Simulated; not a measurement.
CH3FO2W

```yaml
atoms:
  - { symbol: C, position_ang: [-0.9302, -0.2221, 0.5158] }
  - { symbol: F, position_ang: [1.3411, 2.0409, -0.1668] }
  - { symbol: O, position_ang: [2.0136, -0.7860, 0.5844] }
  - { symbol: O, position_ang: [0.8697, -0.3802, -1.8767] }
  - { symbol: W, position_ang: [0.9554, 0.2148, -0.2886] }
  - { symbol: H, position_ang: [-0.9534, 0.0687, 1.5796] }
  - { symbol: H, position_ang: [-1.1526, -1.2979, 0.4419] }
  - { symbol: H, position_ang: [-1.7051, 0.3351, -0.0374] }
```

Geometry: PBE0-D4/def2-SVP; core potentials replace the inner electrons of W.

All numbers below come from isolated molecule in a Gaussian basis; Kohn-Sham density functional theory, functional PBE0.

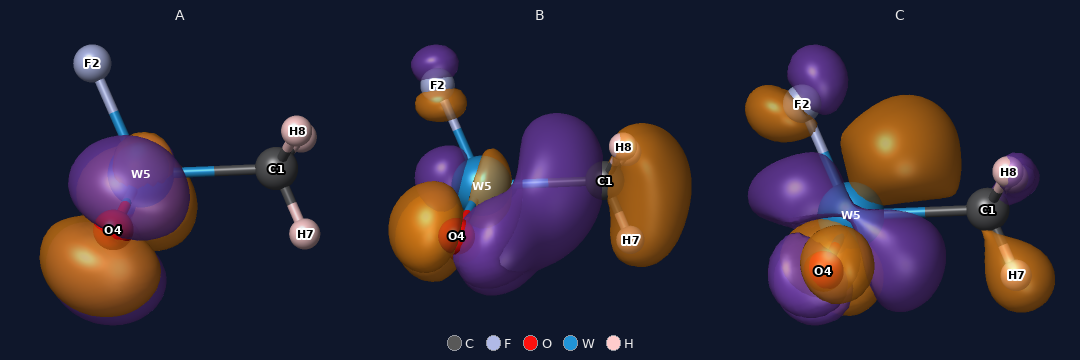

Figure 1. Three frontier orbitals at ±0.1 Å⁻³ᐟ² (orange and purple are the two phases), in no order.

Which picture is the HOMO−1, the HOMO and the LUMO?

Answer. B is the HOMO−1 (−9.71 eV). It lies mainly on C1 (about 30 %), W5 (about 20 %), O4 (about 20 %) and O3 (about 20 %). A is the HOMO (−9.30 eV). It lies mainly on O4 (about 45 %) and O3 (about 45 %); largely a combination of lone pairs on O4 and O3. C is the LUMO (−2.52 eV). It lies mainly on W5 (about 65 %), F2 (about 10 %), O4 (about 10 %), O3 (about 10 %) and C1 (about 5 %).

What is the HOMO–LUMO gap?

Answer. 6.78 eV between the orbital energies.

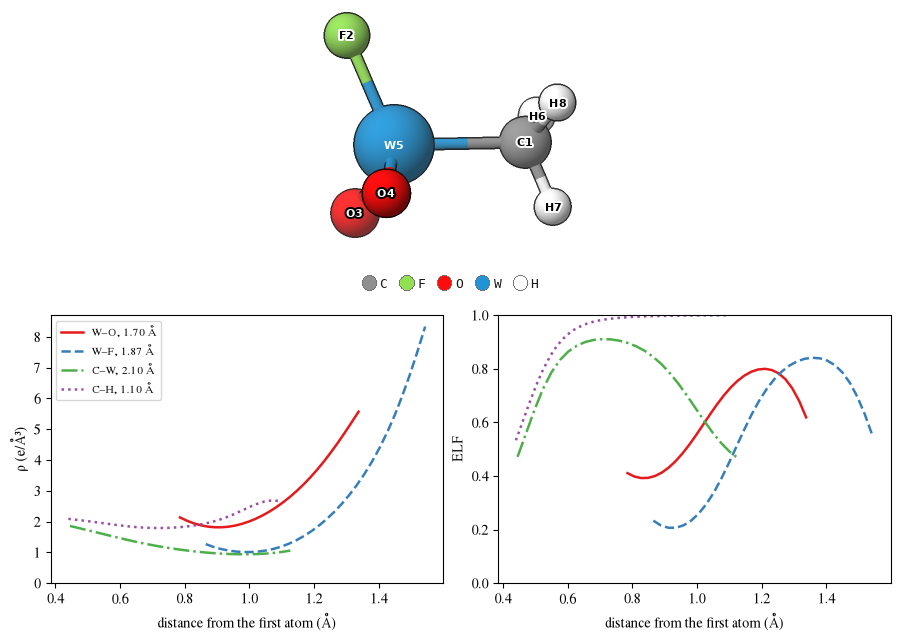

Figure 2. Electron density and electron localisation function along straight lines between neighbouring atoms. The curves leave out the atomic cores. The structure is drawn too.

Compare the contacts.

Answer. W–O (1.70 Å): ρ at the midpoint is about 1.9 e/Å³; the ELF peaks at about 0.80 in the valence shell of O, 0.5 Å from its nucleus, and drops to about 0.40 between the two atoms.
W–F (1.87 Å): ρ is about 1.1 e/Å³ halfway; the ELF peaks at about 0.85 in the valence shell of F, 0.5 Å from its nucleus, and drops to about 0.20 between the two atoms.
C–W (2.10 Å): the density is about 0.96 e/Å³ at the midpoint; the ELF peaks at about 0.90 in the valence shell of C, 0.7 Å from its nucleus, and is about 0.55 at the midpoint.
C–H (1.10 Å): ρ at the midpoint is about 1.9 e/Å³; the ELF climbs to about 1 towards the hydrogen, as it does in any bond to H; an ordinary covalent bond to hydrogen.

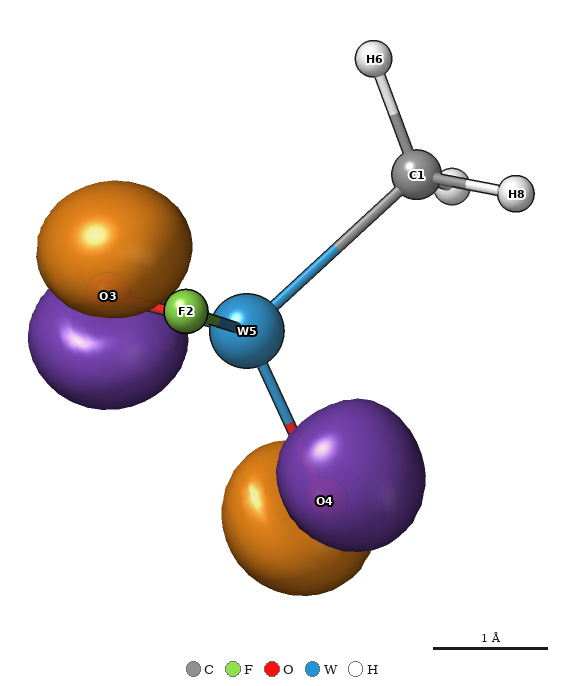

Figure 3. The HOMO at ±0.2 Å⁻³ᐟ² (orange and purple are the two phases), seen at an oblique angle.

Where does this orbital lie, and at what energy?

Answer. It lies mainly on O4 (about 45 %) and O3 (about 45 %); largely a combination of lone pairs on O4 and O3. Its energy is −9.30 eV.

Cost: the run behind this (8 atoms in its input) took 6.9 s of wall time on 2 threads of Arm Neoverse V2. The command was `dft run input.yaml --threads 2 --pin off --max-ram 5220MiB --events-out events.jsonl --progress --plain --runs-dir runs`. The host was shared, so the time is rough. The program was a development build.
